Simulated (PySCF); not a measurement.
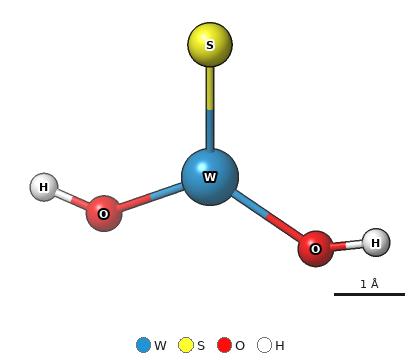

*The structure (ball-and-stick view, seen at a tilt). Sticks mark near contacts.*

Bond lengths as drawn: H–O 0.96 Å, O–W 1.85 Å and S–W 2.11 Å.

## Frequency calculation, with input and output: WH₂SO₂

WH₂SO₂, computed with RKS-based PBE0, W def2-SVP with ECP60, S def2-SVP, O def2-SVP, H def2-SVP; non-relativistic Hamiltonian with a scalar-relativistic core potential; density fitting (PySCF 2.14.0).

Input file:
```python
from pyscf import gto, scf, dft
mol = gto.M(atom='''
W      0.000000     0.000000     0.153335
S      0.000000     0.000000    -1.952255
O      1.632849     0.000000     1.017835
O     -1.632849     0.000000     1.017835
H      2.560338     0.000000     0.757359
H     -2.560338     0.000000     0.757359''',
    basis={'W': 'def2-SVP', 'S': 'def2-SVP', 'O': 'def2-SVP', 'H': 'def2-SVP'},
    ecp={'W': 'def2-SVP'},
    charge=0, spin=0)
mf = dft.RKS(mol, xc='PBE0')
mf.grids.atom_grid = (75, 302)
aux = {'W': 'def2-universal-JKFIT', 'S': 'def2-universal-JKFIT', 'O': 'def2-universal-JKFIT', 'H': 'def2-universal-JKFIT'}
mf = mf.density_fit(auxbasis=aux)
mf.conv_tol = 1e-09
mf.diis_space = 10
mf.max_cycle = 60
mf.verbose = 4
mf.kernel()
```

The script is an equivalent of the set-up of the self-consistent field. The run itself was carried out by a driver, which started from the orbitals of the step before it where there was one and computed the further properties.

Launch command:
```bash
OMP_NUM_THREADS=2 python axn.py task.json out
```

Output:
```
init E= -616.473523420904
  HOMO = -0.211797295164315  LUMO = -0.0737927554376374  gap/eV = 3.75529
cycle= 1 E= -616.473523420902  delta_E= 2.16e-12  |g|= 1.3e-06  |ddm|= 2.01e-06
  HOMO = -0.211797724297477  LUMO = -0.0737930770743591  gap/eV = 3.75530
Extra cycle  E= -616.473523420897  delta_E= 5.68e-12  |g|= 3.87e-06  |ddm|= 5.49e-06
converged SCF energy = -616.473523420897
```

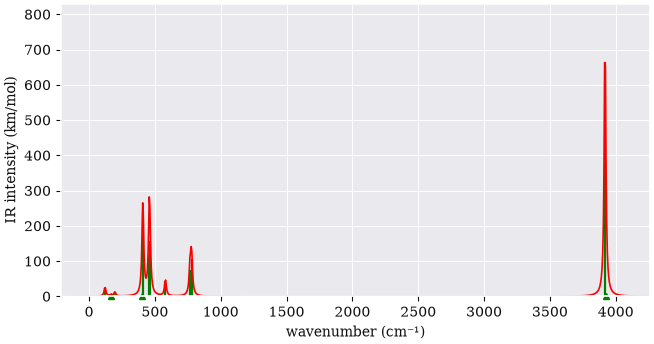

*Harmonic infrared spectrum, unscaled: sticks (degenerate modes added up, dark ones marked on the axis) with a Lorentzian envelope of 16 cm⁻¹ full width, scaled to the tallest stick.*

12 modes from 121 to 3923 cm⁻¹, none imaginary. The strongest line is at 3918 cm⁻¹ (663 km/mol). All modes, in cm⁻¹ (km/mol): 121 (24), 163 (2.8), 196 (11.2), 404 (0.0), 408 (242), 457 (118), 460 (156), 580 (42), 767 (73), 778 (107), 3918 (663), 3923 (6.0).

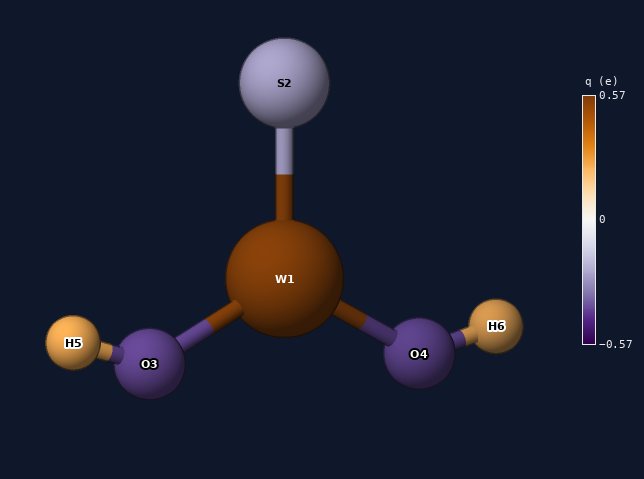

*Mulliken charges, as the colour of each atom (ball-and-stick view, seen at a tilt; atoms are numbered from 1 in the order of the input).*

By element: W +0.54, S −0.23, O −0.40 and H +0.25 e.

Results in brief:

| quantity | value |
| --- | --- |
| outcome | converged |
| total energy | −616.473523 hartree |
| HOMO | −5.76 eV |
| LUMO | −2.01 eV |
| zero-point energy | 0.027739 hartree |
| dipole moment | 1.44 D |
| wavenumbers, lowest and highest | 121 and 3923 cm⁻¹ |
| hardware | 2 threads of Arm Neoverse V1, 24 GiB of memory available, shared host |
| wall time | 80 s (CPU time 2.4 min) |
| peak memory | 1.4 GiB |
